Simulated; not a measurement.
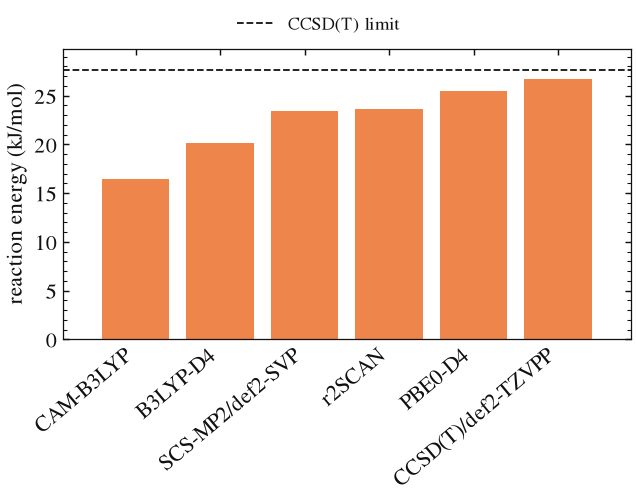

Electronic reaction energy of C₃H₁₀BN (BN(C)CC) + BH₂OCl (OBCl) → CH₄BClO (COBCl) + C₂H₈BN (BNCC) (SMILES in brackets) at several levels (functionals in def2-TZVPP unless a basis is named), isolated molecules at PBE0-D4 triple-zeta geometries, minima by their frequencies, no zero-point or thermal terms. The line is frozen-core CCSD(T) at the basis limit (MP2 extrapolated from triple and quadruple zeta, plus CCSD(T) less MP2 in a smaller set). No dispersion term is added to CAM-B3LYP and r2SCAN. The distance of SCS-MP2/def2-SVP and CCSD(T)/def2-TZVPP to the limit includes basis error.

**What do zero-point energy and temperature add?**

Zero-point change −1.0 kJ/mol; at 298.15 K and 1 bar the CCSD(T) limit plus thermal terms gives an enthalpy of reaction of 28.2 and a free energy of 23.8 kJ/mol (harmonic PBE0-D4 modes, ideal gas).

**What range do the values span, the line included?**

From 16.5 kJ/mol (CAM-B3LYP) to 27.6 kJ/mol (CCSD(T) limit).

Note: one conformer of each flexible molecule.
